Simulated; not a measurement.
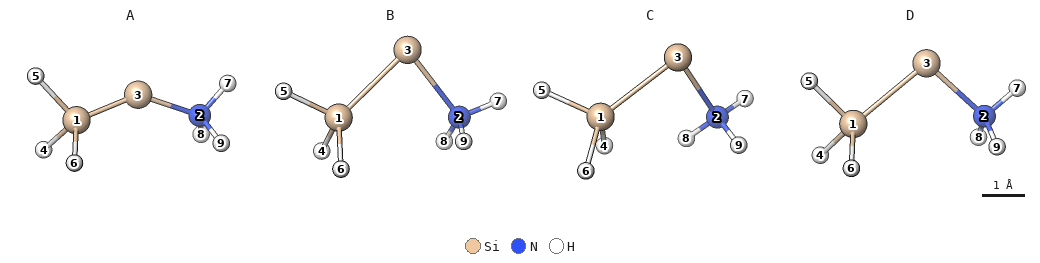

4 geometries from one relaxation of Si₂NH₆ (charge −1), in shuffled order. Style: ball-and-stick. Shown at a tilt.

It is one of the separated reactants of a reaction.

All numbers below come from RKS PBE-D4/def2-SVPD. Settings: force threshold 0.03 eV/Å; at most 250 steps.

**Put them in the order of the run, from the start to the converged end.**

A, D, B, C. They are steps 0, 4, 12, 23, at +800.1 kJ/mol, +25.4 kJ/mol, +4.92 kJ/mol relative to the last. The atom that moves furthest after the best rigid fit is Si3 (1.23 Å). By element the largest moves are Si 1.23 Å, H 0.99 Å, N 0.08 Å. Near-neighbour distances that change, for instance: Si1–Si3 1.643 → 2.332 Å, N2–Si3 1.643 → 2.145 Å, Si1–H4 1.521 → 1.568 Å, Si1–H6 1.521 → 1.564 Å. Bond angles that change, for instance: Si1–Si3–N2 140.4° → 84.7°, Si3–Si1–H6 117.3° → 130.3°, Si3–Si1–H4 117.3° → 106.0°. Groups turn about N2–Si3 by about 35°, Si1–Si3 by about 30°. Over 22 accepted moves (23 points after the start) the energy falls by 800.1 kJ/mol. Largest force component: 21 eV/Å at the start, 0.016 eV/Å at the end. The line search rejected the trial step at point 22 of the run. Cost: 47 s on 2 threads of Arm Neoverse V2 (shared host).
